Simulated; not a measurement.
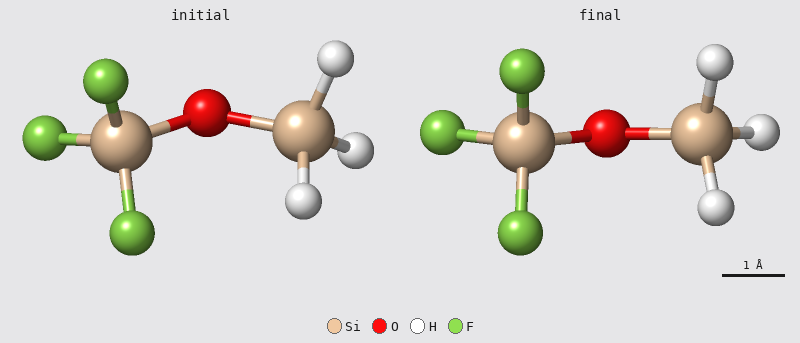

The structure of Si2H3OF3 before (left) and after (right) a relaxation, at one scale.

A ball-and-stick model, seen at a tilt.

The run prepares the start of a later molecular dynamics calculation, from a guessed geometry.

Method: RKS PBE-D4/STO-3G.

Input
```yaml
crystal:
  periodic: [false, false, false]
  atoms:
    - { symbol: Si, position_ang: [0.0, 0.0, 0.0] }
    - { symbol: O, position_ang: [0.0, 0.0, 1.68] }
    - { symbol: Si, position_ang: [-1.3147, -0.4067, 2.6436] }
    - { symbol: H, position_ang: [-2.239, -1.2403, 1.8804] }
    - { symbol: H, position_ang: [-0.8506, -1.1432, 3.8157] }
    - { symbol: H, position_ang: [-1.9987, 0.8095, 3.0733] }
    - { symbol: F, position_ang: [1.4994, 0.0, -0.5295] }
    - { symbol: F, position_ang: [-0.7489, 1.2974, -0.5295] }
    - { symbol: F, position_ang: [-0.7489, -1.2974, -0.5295] }
basis:
  gaussian: { orbitals: STO-3G }
hamiltonian:
  xc: pbe
  dispersion: d4
relax:
  f_tol: 0.02
  max_steps: 40
```

Run as
```bash
dft run input.yaml --threads 1 --pin off --max-ram 2048MiB --backend cpu --events-out ev --progress --plain --runs-dir out
```

Summarise the run.

Answer. The atom that moves furthest after the best rigid fit is O2 (0.41 Å). Largest moves by element: O 0.41 Å, H 0.38 Å, F 0.32 Å, Si 0.05 Å. Among the contacts that change: Si1–F8 1.589 → 1.647 Å, Si1–F7 1.590 → 1.640 Å, O2–Si3 1.680 → 1.719 Å, Si1–O2 1.680 → 1.703 Å. Bond angles that change, for instance: Si1–O2–Si3 125.0° → 116.5°, O2–Si3–H5 109.5° → 105.8°, O2–Si1–F7 109.5° → 105.9°. Among other motions, groups turn about O2–Si3 by about 35°, Si1–O2 by about 20°. After 8 geometry steps the energy has fallen by 23.8 kJ/mol. Largest force component: 2.1 eV/Å at the start, 0.01 eV/Å at the end.

Limits of the set-up: STO-3G is a minimal basis, so the numbers are rough.

Cost: the PBE-D4/STO-3G relaxation behind this (9 atoms in its input) took 20 s on one thread of Arm Neoverse V2, with a peak memory of 0.13 GiB. The host was shared with other jobs. The program was a development build.
